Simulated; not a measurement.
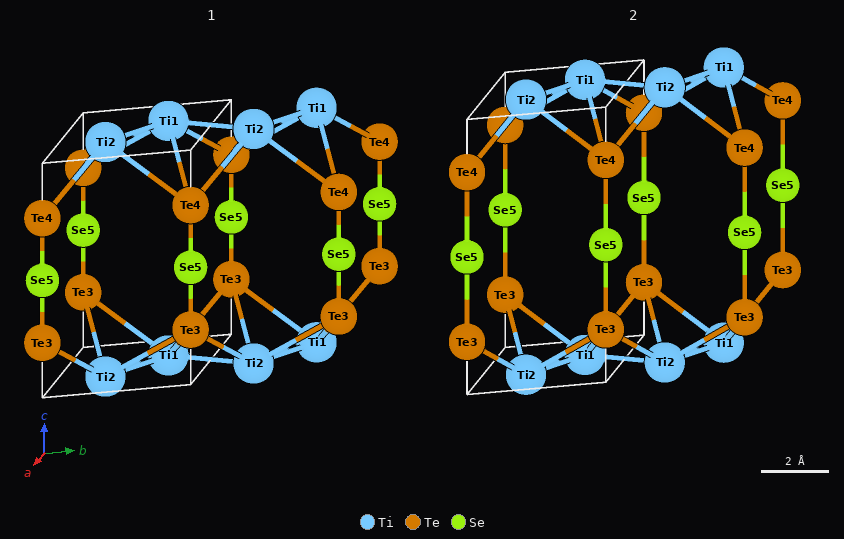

Two geometries of solid Ti₂Te₂Se (a generated structure, set up in P6/mmm) (coarse preliminary run), drawn at one scale. One is the start of a relaxation, the other its converged end. The picture is a ball-and-stick view of the cell of the calculation, repeated 1 × 2 × 1 with one cell outlined, seen from a free direction.

Level of theory: DFT PBE, scalar-relativistic, plane waves, PAW. (plane-wave cutoff 420 eV; k-point mesh 6 × 6 × 2; occupations gaussian; smearing width 0.1 eV; collinear spin; cell and atoms relaxed; force threshold 0.04 eV/Å; at most 70 steps)

Which of the two is the end point?

Answer. Structure 2 is the relaxed one. The largest moves relative to the cell, 0.38 Å, are those of Te3 and Te4. Te3 goes along −c. Ti and Se stay in place. Cell: a = b 4.606 → 4.314 Å (−6.3 %), c 7.505 → 8.805 Å (+17.3 %). Volume +2.9 %. Some distances before and after: Te3–Se5 1.993 → 2.714 Å, Ti1–Te3 3.189 → 3.009 Å, Ti1–Ti2 2.659 → 2.491 Å. The space group stays P6/mmm (No. 191). The energy falls by 1793 meV per atom in 9 accepted moves (11 points after the start). Largest force component: 20 eV/Å at the start, 0.0055 eV/Å at the end. The pressure goes from 26.57 to 0.03 GPa. At 2 points the geometry stayed and the basis and grid were re-selected for the new cell (energy shift of 3.3 meV per atom at most each time). The program noted that the starting moments weren't kept. The run may lie on a higher electronic state than the lowest, so the end point isn't shown to be the ground-state structure.

Limits of the set-up: the k-point mesh is coarse for a cell with partly filled bands.

The PBE cell relaxation behind this (5 atoms in its input) took 7.1 min of wall time on one thread of Arm Neoverse V2, with a peak memory of 0.72 GiB. The command was `dft run input.yaml --threads 1 --pin off --max-ram 2560MiB --backend cpu --events-out ev --progress --plain --runs-dir out`. The host was shared with other jobs. The program was a development build.
